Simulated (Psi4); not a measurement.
# Single-point calculation of SnHBrOF

System: SnHBrOF, multiplicity 2.
Method: PBE0/def2-TZVPP, UKS, core potentials def2 (Psi4 1.11).

The geometry comes from this level: PBE0-D4/def2-TZVP.

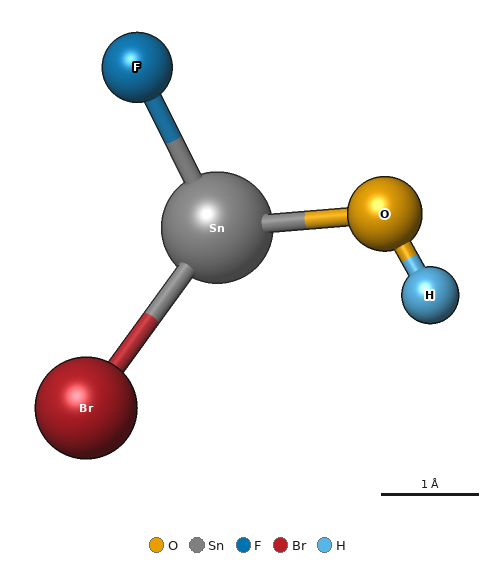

Figure 1. The structure as given in the input (ball-and-stick view, seen at a tilt). Sticks mark near contacts. Bond lengths as drawn: Br–Sn 2.50 Å, F–Sn 1.91 Å, H–O 0.96 Å and O–Sn 1.96 Å.

**Summary**

| quantity | value |
| --- | --- |
| outcome | converged |
| total energy | −2963.821149 hartree |
| basis functions | 174 |
| ⟨S²⟩ | 0.755 |
| dipole moment | 3.28 D |
| hardware | 1 thread of Intel Xeon (Sapphire Rapids), 16 GiB of memory available, shared host |
| wall time | 19 s |
| peak memory | 0.76 GiB |

**Input file (brfhosn.py)**
```python
import psi4

psi4.set_memory(1600000000)
psi4.set_num_threads(1)
psi4.core.set_output_file('psi4.out', False)

m = psi4.geometry("""
0 2
O      0.362000     1.352900     0.213100
Sn    -0.203100    -0.490300     0.565500
F      1.486700    -1.353400     0.823600
Br    -1.261000    -1.479000    -1.473200
H     -0.334700     1.896100    -0.170300
symmetry c1
""")

options = {'basis': 'def2-TZVPP', 'reference': 'uks', 'scf_type': 'df', 'guess': 'gwh'}
psi4.set_options(options)

e_tot = psi4.energy("pbe0", molecule=m)
print('E =', round(e_tot, 9))
```

Run as:
```bash
python brfhosn.py
```

**Log**
```
=> Loading Basis Set <=

    Name: DEF2-TZVPP
    Role: ORBITAL
    Keyword: BASIS

    !!!  WARNING: ECP capability is in beta. Please check occupations closely.  !!!

         ---------------------------------------------------------
                                   SCF
                              UKS Reference
                        1 Threads,   1525 MiB Core
         ---------------------------------------------------------

  ==> Geometry <==

    Molecular point group: c1
    Full point group: C1

    Geometry (in Angstrom), charge = 0, multiplicity = 2:

       Center              X                  Y                   Z               Mass
    ------------   -----------------  -----------------  -----------------  -----------------
         O            0.745995183254     2.109517749395     0.339041655497    15.994914619570
         SN           0.180895183254     0.266317749395     0.691441655497   119.902201630000
         F            1.870695183254    -0.596782250605     0.949541655497    18.998403162730
         BR          -0.877004816746    -0.722382250605    -1.347258344503    78.918337600000
         H            0.049295183254     2.652717749395    -0.044358344503     1.007825032230

  Running in c1 symmetry.

  Rotational constants: A =      0.15357  B =      0.04107  C =      0.03599 [cm^-1]
  Rotational constants: A =   4604.01579  B =   1231.38688  C =   1079.03021 [MHz]
  Nuclear repulsion =  380.006784695830731

  Charge       = 0
  Multiplicity = 2
  Electrons    = 75
  Nalpha       = 38
  Nbeta        = 37

  ==> Algorithm <==

  SCF Algorithm Type is DF.
  DIIS enabled.
  MOM disabled.
  Fractional occupation disabled.
  Guess Type is GWH.
  Energy threshold   = 1.00e-06
  Density threshold  = 1.00e-06
  Integral threshold = 1.00e-12

  ==> Primary Basis <==

  Basis Set: DEF2-TZVPP
    Blend: DEF2-TZVPP
    Number of shells: 60
    Number of basis functions: 174
    Number of Cartesian functions: 201
    Spherical Harmonics?: true
    Max angular momentum: 3

  Core potential: DEF2-TZVPP
    Number of shells: 4
    Number of ECP primitives: 18
    Number of ECP core electrons: 28
    Max angular momentum: 3

  ==> DFT Potential <==

   => LibXC <=

    Version 7.1.2

   => Composite Functional: PBE0 <=

    PBE0 Hyb-GGA Exchange-Correlation Functional

    Deriv               =              1
    GGA                 =           TRUE
    Meta                =          FALSE

    Exchange Hybrid     =           TRUE
    MP2 Hybrid          =          FALSE

   => Exchange Functionals <=

    0.7500   Perdew, Burke & Ernzerhof

   => Exact (HF) Exchange <=

    0.2500               HF

   => Correlation Functionals <=

    1.0000   Perdew, Burke & Ernzerhof

   => LibXC Density Thresholds  <==

    XC_HYB_GGA_XC_PBEH:  1.00E-15

   => Molecular Quadrature <=

    Radial Scheme          =       TREUTLER
    Pruning Scheme         =           NONE
    Nuclear Scheme         =       TREUTLER

    Blocking Scheme        =         OCTREE
    BS radius alpha        =              1
    Pruning alpha          =              1
    Radial Points          =             75
    Spherical Points       =            302
    Total Points           =         108824
    Total Blocks           =            878
    Max Points             =            256
    Max Functions          =            161
    Weights Tolerance      =       1.00E-15

   => Loading Basis Set <=

    Name: (DEF2-TZVPP AUX)
    Role: JKFIT
    Keyword: DF_BASIS_SCF

  ==> Integral Setup <==

  DFHelper Memory: AOs need 0.148 GiB; user supplied 0.750 GiB.
  SCF_SUBTYPE=INCORE selected. In-core MEM_DF algorithm will be used.
  Using in-core AOs.

  ==> MemDFJK: Density-Fitted J/K Matrices <==

    J tasked:                   Yes
    K tasked:                   Yes
    wK tasked:                   No
    Memory [MiB]:               767
    Algorithm:                 Core
    Schwarz Cutoff:           1E-12
    Mask sparsity (%):       7.6562
    Fitting Condition:        1E-10

   => Auxiliary Basis Set <=

  Basis Set: (DEF2-TZVPP AUX)
    Blend: DEF2-UNIVERSAL-JKFIT
    Number of shells: 162
    Number of basis functions: 656
    Number of Cartesian functions: 886
    Spherical Harmonics?: true
    Max angular momentum: 5

  Cached 100.0% of DFT collocation blocks in 0.368 [GiB].

  Minimum eigenvalue in the overlap matrix is 2.3063088592E-03.
  Reciprocal condition number of the overlap matrix is 4.2866484657E-04.
    Using symmetric orthogonalization.

  ==> Pre-Iterations <==

  SCF Guess: Generalized Wolfsberg-Helmholtz applied to core Hamiltonian.

   -------------------------------------------------------
    Irrep   Nso     Nmo     Nalpha   Nbeta   Ndocc  Nsocc
   -------------------------------------------------------
     A        174     174      38      37      37       1
   -------------------------------------------------------
    Total     174     174      38      37      37       1
   -------------------------------------------------------

  ==> Iterations <==

                           Total Energy        Delta E     RMS |[F,P]|

   @DF-UKS iter   1: -2781.65643078600033   -2.78166e+03   3.79110e-01 ADIIS
   @DF-UKS iter   2: -2916.16921814353691   -1.34513e+02   5.95006e-02 DIIS/ADIIS
   @DF-UKS iter   3: -2873.26197032346681    4.29072e+01   5.38891e-02 DIIS/ADIIS
   @DF-UKS iter   4: -2920.38162884168378   -4.71197e+01   4.61064e-02 DIIS/ADIIS
   @DF-UKS iter   5: -2950.21044651191687   -2.98288e+01   2.57247e-02 DIIS/ADIIS
   @DF-UKS iter   6: -2958.99350672390347   -8.78306e+00   2.06834e-02 DIIS/ADIIS
   @DF-UKS iter   7: -2959.14157485765418   -1.48068e-01   1.38345e-02 DIIS/ADIIS
   @DF-UKS iter   8: -2962.96820452954444   -3.82663e+00   6.93367e-03 DIIS/ADIIS
   @DF-UKS iter   9: -2963.60127043428929   -6.33066e-01   4.09239e-03 DIIS/ADIIS
   @DF-UKS iter  10: -2963.75123783912841   -1.49967e-01   2.32335e-03 DIIS/ADIIS
   @DF-UKS iter  11: -2963.81613072280788   -6.48929e-02   5.13364e-04 DIIS/ADIIS
   @DF-UKS iter  12: -2963.81998141996155   -3.85070e-03   2.86033e-04 DIIS/ADIIS
   @DF-UKS iter  13: -2963.82101776277068   -1.03634e-03   8.21023e-05 DIIS
   @DF-UKS iter  14: -2963.82113268270314   -1.14920e-04   1.93792e-05 DIIS
   @DF-UKS iter  15: -2963.82114666580219   -1.39831e-05   8.23105e-06 DIIS
   @DF-UKS iter  16: -2963.82114870383111   -2.03803e-06   2.99560e-06 DIIS
   @DF-UKS iter  17: -2963.82114898877035   -2.84939e-07   1.14650e-06 DIIS
   @DF-UKS iter  18: -2963.82114903231923   -4.35489e-08   5.63127e-07 DIIS
  Energy and wave function converged.

  ==> Post-Iterations <==

   Electrons on quadrature grid:
      Nalpha   =   38.0000043194 ; deviation = 4.319e-06
      Nbeta    =   37.0000047228 ; deviation = 4.723e-06
      Ntotal   =   75.0000090421 ; deviation = 9.042e-06

   @Spin Contamination Metric:   5.011996990E-03
   @S^2 Expected:                7.500000000E-01
   @S^2 Observed:                7.550119970E-01
   @S   Expected:                5.000000000E-01
   @S   Observed:                5.000000000E-01

    Orbital Energies [Eh]
    ---------------------

    Alpha Occupied:

       1A   -483.271098     2A    -62.671054     3A    -56.444406
       4A    -56.441606     5A    -56.441499     6A    -24.738732
       7A    -19.235383     8A     -8.790128     9A     -6.599433
      10A     -6.591072    11A     -6.590762    12A     -5.200466
      13A     -3.535940    14A     -3.532053    15A     -3.530374
      16A     -2.684969    17A     -2.682763    18A     -2.682518
      19A     -2.676039    20A     -2.676019    21A     -1.193843
      22A     -1.116924    23A     -1.099971    24A     -1.097080
      25A     -1.095511    26A     -1.079804    27A     -1.014416
      28A     -0.800909    29A     -0.564357    30A     -0.487954
      31A     -0.436427    32A     -0.422170    33A     -0.417176
      34A     -0.385663    35A     -0.366370    36A     -0.332148
      37A     -0.329552    38A     -0.278756

    Alpha Virtual:

      39A     -0.029224    40A     -0.025941    41A     -0.007764
      42A      0.059987    43A      0.091630    44A      0.111098
      45A      0.125995    46A      0.172039    47A      0.180081
      48A      0.191947    49A      0.213427    50A      0.214920
      51A      0.235919    52A      0.268369    53A      0.271739
      54A      0.324100    55A      0.336099    56A      0.357419
      57A      0.392735    58A      0.401102    59A      0.433434
      60A      0.439869    61A      0.514300    62A      0.525999
      63A      0.554034    64A      0.612764    65A      0.637963
      66A      0.648247    67A      0.665868    68A      0.683472
      69A      0.728159    70A      0.742329    71A      0.747817
      72A      0.760335    73A      0.808528    74A      0.821951
      75A      0.839894    76A      0.858268    77A      0.926747
      78A      0.938415    79A      1.005545    80A      1.029496
      81A      1.062438    82A      1.085656    83A      1.109730
      84A      1.115551    85A      1.165897    86A      1.234378
      87A      1.237390    88A      1.354458    89A      1.356467
      90A      1.388726    91A      1.412044    92A      1.425755
      93A      1.522239    94A      1.522451    95A      1.532863
      96A      1.542670    97A      1.615346    98A      1.622258
      99A      1.640735   100A      1.677075   101A      1.690747
     102A      1.748927   103A      1.776920   104A      1.800817
     105A      1.900043   106A      1.954020   107A      2.004590
     108A      2.006959   109A      2.107518   110A      2.158011
     111A      2.166504   112A      2.260629   113A      2.305494
     114A      2.351290   115A      2.398506   116A      2.444453
     117A      2.447618   118A      2.477365   119A      2.546172
     120A      2.616659   121A      2.654453   122A      2.807372
     123A      3.057496   124A      3.236049   125A      3.241223
     126A      3.281203   127A      3.311960   128A      3.330271
     129A      3.444055   130A      3.595681   131A      3.685407
     132A      3.772132   133A      3.979985   134A      4.008107
     135A      4.012264   136A      4.043618   137A      4.071034
     138A      4.075959   139A      4.119134   140A      4.146878
     141A      4.207816   142A      4.848884   143A      5.154039
     144A      5.167708   145A      5.405292   146A      5.435318
     147A      6.379508   148A      6.423799   149A      6.446085
     150A      6.569318   151A      6.627204   152A      6.745622
     153A      6.903720   154A      6.909073   155A      6.912933
     156A      6.913799   157A      6.917214   158A      6.923515
     159A      6.937448   160A      7.117533   161A      7.329406
     162A      7.482699   163A      8.326373   164A      8.338690
     165A      8.463286   166A      8.484590   167A      8.729870
     168A     36.306443   169A     36.806975   170A     36.924380
     171A     36.987493   172A     43.614388   173A     56.979644
     174A    113.584391

    Beta Occupied:

       1A   -483.270441     2A    -62.670692     3A    -56.443017
       4A    -56.441245     5A    -56.441240     6A    -24.735481
       7A    -19.230210     8A     -8.789083     9A     -6.596691
      10A     -6.590426    11A     -6.590327    12A     -5.197982
      13A     -3.532817    14A     -3.530233    15A     -3.529174
      16A     -2.683125    17A     -2.681230    18A     -2.681096
      19A     -2.675710    20A     -2.675695    21A     -1.186781
      22A     -1.111516    23A     -1.095548    24A     -1.093717
      25A     -1.092152    26A     -1.075065    27A     -1.003405
      28A     -0.790778    29A     -0.551542    30A     -0.475529
      31A     -0.419442    32A     -0.413932    33A     -0.413065
      34A     -0.362036    35A     -0.357138    36A     -0.327179
      37A     -0.326074

    Beta Virtual:

      38A     -0.175764    39A     -0.013272    40A     -0.010848
      41A      0.009349    42A      0.066071    43A      0.104447
      44A      0.120558    45A      0.131806    46A      0.177988
      47A      0.189571    48A      0.205652    49A      0.220901
      50A      0.225625    51A      0.244328    52A      0.272596
      53A      0.275336    54A      0.331273    55A      0.342822
      56A      0.365332    57A      0.396823    58A      0.412379
      59A      0.442107    60A      0.446567    61A      0.522586
      62A      0.530514    63A      0.558974    64A      0.619909
      65A      0.644590    66A      0.653160    67A      0.681916
      68A      0.687644    69A      0.738891    70A      0.747672
      71A      0.755361    72A      0.770203    73A      0.819105
      74A      0.832380    75A      0.845349    76A      0.865341
      77A      0.936373    78A      0.956218    79A      1.015850
      80A      1.040616    81A      1.068512    82A      1.100082
      83A      1.121410    84A      1.129054    85A      1.177220
      86A      1.237542    87A      1.244264    88A      1.357225
      89A      1.360641    90A      1.397855    91A      1.418291
      92A      1.436038    93A      1.524259    94A      1.524548
      95A      1.538987    96A      1.549542    97A      1.619004
      98A      1.624431    99A      1.649038   100A      1.685027
     101A      1.698727   102A      1.754987   103A      1.786000
     104A      1.805661   105A      1.902980   106A      1.960778
     107A      2.007468   108A      2.009821   109A      2.113944
     110A      2.162662   111A      2.171934   112A      2.266980
     113A      2.313233   114A      2.358583   115A      2.405664
     116A      2.451337   117A      2.453702   118A      2.485374
     119A      2.552494   120A      2.625142   121A      2.660827
     122A      2.816329   123A      3.064621   124A      3.237101
     125A      3.244446   126A      3.285956   127A      3.314133
     128A      3.333454   129A      3.451412   130A      3.595892
     131A      3.693471   132A      3.774436   133A      3.981303
     134A      4.009935   135A      4.013516   136A      4.046916
     137A      4.075623   138A      4.081047   139A      4.122824
     140A      4.152342   141A      4.210785   142A      4.851049
     143A      5.165577   144A      5.179319   145A      5.413078
     146A      5.443597   147A      6.388277   148A      6.438415
     149A      6.458511   150A      6.579022   151A      6.630328
     152A      6.758164   153A      6.908313   154A      6.913171
     155A      6.914947   156A      6.915651   157A      6.923056
     158A      6.929826   159A      6.944318   160A      7.123599
     161A      7.333653   162A      7.485722   163A      8.329708
     164A      8.342250   165A      8.473243   166A      8.492780
     167A      8.740525   168A     36.307684   169A     36.811421
     170A     36.926064   171A     36.988734   172A     43.619011
     173A     56.982549   174A    113.584717

    Final Occupation by Irrep:
              A
    DOCC [    37 ]
    SOCC [     1 ]
    NA   [    38 ]
    NB   [    37 ]

  @DF-UKS Final Energy: -2963.82114903231923

   => Energetics <=

    Nuclear Repulsion Energy =            380.0067846958307314
    One-Electron Energy =               -4961.0543521677809622
    Two-Electron Energy =                1714.3266208489869769
    DFT Exchange-Correlation Energy =     -97.1002024093557310
    Empirical Dispersion Energy =           0.0000000000000000
    VV10 Nonlocal Energy =                  0.0000000000000000
    Total Energy =                      -2963.8211490323192265

  UHF NO Occupations:
  HONO-2 :   36  A 1.9993079
  HONO-1 :   37  A 1.9986000
  HONO-0 :   38  A 1.0000000
  LUNO+0 :   39  A 0.0014000
  LUNO+1 :   40  A 0.0006921
  LUNO+2 :   41  A 0.0001930
  LUNO+3 :   42  A 0.0000470

Computation Completed

Properties will be evaluated at   0.000000,   0.000000,   0.000000 [a0]

Properties computed using the SCF density matrix

 Multipole Moments:

 ------------------------------------------------------------------------------------
     Multipole            Electronic (a.u.)      Nuclear  (a.u.)        Total (a.u.)
 ------------------------------------------------------------------------------------

 L = 1.  Multiply by 2.5417464519 to convert [e a0] to [Debye]
 Dipole X            :          6.1684317           -7.2980491           -1.1296174
 Dipole Y            :         10.4731830           -9.9523726            0.5208104
 Dipole Z            :         39.5186710          -39.1711423            0.3475287
 Magnitude           :                                                    1.2915321

 ------------------------------------------------------------------------------------

	total time  =         17 seconds =       0.28 minutes
```

**Standard output**
```
E = -2963.821149032
```
